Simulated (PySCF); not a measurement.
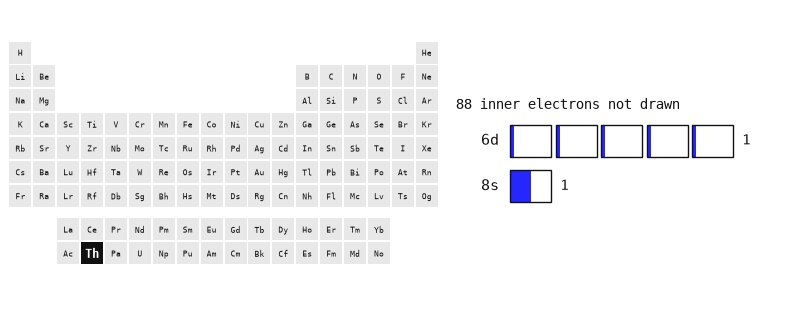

Figure 1. Left, the place of thorium in the periodic table; right, the outer shells of the nominal configuration: a box for each of the 2l + 1 orbitals, shaded by the share of the shell that is filled, with the electron count at the right.

## Atomic calculation for Th

System: Th, configuration 1s2 2s2 2p6 3s2 3p6 3d10 4s2 4p6 4d10 4f14 5s2 5p6 5d10 6s2 6p6 6d1 7s2 8s1, multiplicity 3.
Method: unrestricted LDA, cc-pVDZ-X2C, spin-free X2C-1e, Gaussian nucleus (PySCF).

Key numbers:

| quantity | value |
| --- | --- |
| outcome | converged |
| total energy | −26436.8699 hartree |
| ⟨S²⟩ | 2.578 |
| ⟨L²⟩ | 8.26 |
| SCF iterations | 10 |
| hardware | 1 CPU thread, shared host |
| CPU time | 6 s (integrals apart) |

Remarks:

The driver held the occupations shell by shell, and empty f levels lie below the filled 8s. This is not the ground configuration of the species. ⟨S²⟩ is 2.58 where a pure state of this multiplicity has 2.00, so the determinant is spin-contaminated. ⟨L²⟩ departs from that of the intended term, so the determinant mixes terms. To bear in mind: populations left the configuration by 0.38 electrons.

Input:
```python
from pyscf import gto, scf, dft, mp, cc
import basis_set_exchange as bse
mol = gto.M(atom="Th 0 0 0", charge=0, spin=2, symmetry="D2h",
            basis=gto.basis.parse(bse.get_basis("cc-pVDZ-X2C", elements=["Th"], fmt="nwchem")),
            nucmod="G")
mf = dft.UKS(mol, xc="LDA,VWN").sfx2c1e()
mf.irrep_nelec = {'Ag': (14, 13), 'B1g': (4, 3), 'B2g': (3, 3), 'B3g': (3, 3), 'Au': (1, 1), 'B1u': (7, 7), 'B2u': (7, 7), 'B3u': (7, 7)}
mf.kernel()
```

The script is an equivalent of what the driver set up; the driver started from orbitals of its own, so the log can be shorter than this script's would be, and it computed the properties (radii, ⟨L²⟩, response) afterwards. It held the occupations shell by shell, which the script's counts by irreducible representation don't always enforce.

Output (extracts):
```
damping factor = 0
level_shift factor = 0
DIIS = <class 'pyscf.scf.diis.CDIIS'>
diis_start_cycle = 1
diis_space = 10
diis_damp = 0
SCF conv_tol = 1e-09
SCF conv_tol_grad = None
number electrons alpha = 46  beta = 44
XC functionals = LDA,VWN
    P. A. M. Dirac.,  Math. Proc. Cambridge Philos. Soc. 26, 376 (1930)
    F. Bloch.,  Z. Phys. 57, 545 (1929)
    S. H. Vosko, L. Wilk, and M. Nusair.,  Can. J. Phys. 58, 1200 (1980)
cycle= 1 E= -26436.8390293094  delta_E= 0.00948  |g|= 0.128  |ddm|= 2.81
cycle= 2 E= -26436.8399249349  delta_E= -0.000896  |g|= 0.158  |ddm|=  2.5
cycle= 3 E= -26436.8652303703  delta_E= -0.0253  |g|= 0.0346  |ddm|= 0.938
cycle= 4 E= -26436.869350967  delta_E= -0.00412  |g|= 0.0137  |ddm|= 0.543
cycle= 5 E= -26436.8697390621  delta_E= -0.000388  |g|= 0.00979  |ddm|= 0.153
cycle= 6 E= -26436.8699004683  delta_E= -0.000161  |g|= 0.0037  |ddm|= 0.144
cycle= 7 E= -26436.8699113438  delta_E= -1.09e-05  |g|= 0.000408  |ddm|= 0.038
cycle= 8 E= -26436.869911667  delta_E= -3.23e-07  |g|= 0.000121  |ddm|= 0.011
cycle= 9 E= -26436.8699116781  delta_E= -1.11e-08  |g|= 1.2e-05  |ddm|= 0.00089
cycle= 10 E= -26436.8699116786  delta_E= -5.13e-10  |g|= 2.39e-06  |ddm|= 0.000256
converged SCF energy = -26436.8699116786  <S^2> = 2.5781761  2S+1 = 3.3634364
```

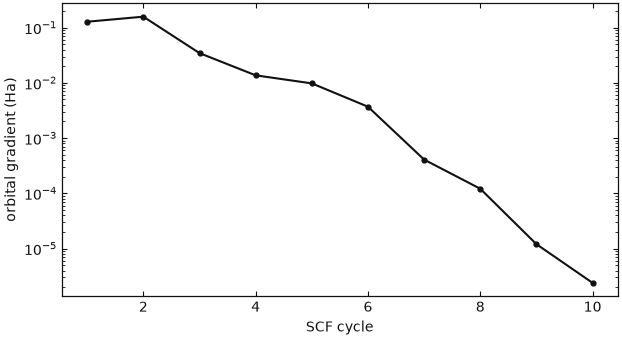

Figure 2. Convergence: orbital gradient against the SCF cycle. The residual falls almost steadily, with no more than small rises or pauses. It goes from 0.13 to 2.4×10⁻⁶ in 10 steps.

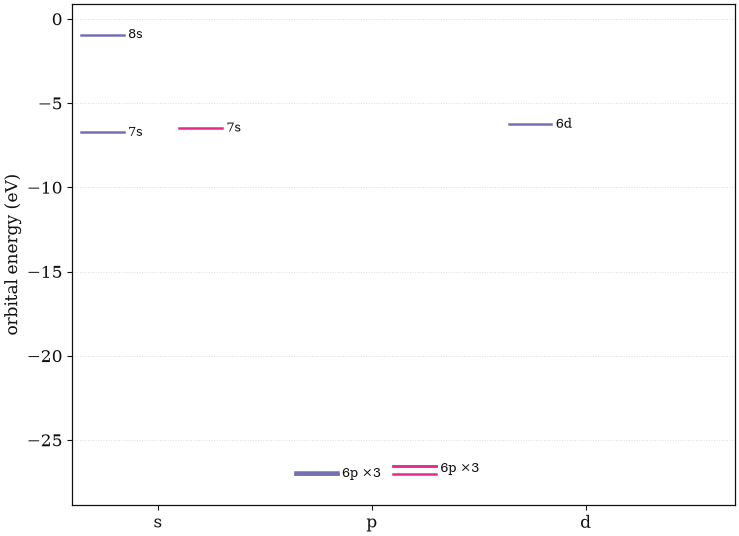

Figure 3. Orbital energies of the mean field, from the top down to −27.0 eV, by angular momentum, α spin at the left of each column and β at the right; ×n counts the orbitals under one label. Empty levels that the record names by l alone aren't drawn. The highest filled orbital is 8s α at −0.937 eV, the lowest empty one f α at −7.34 eV.
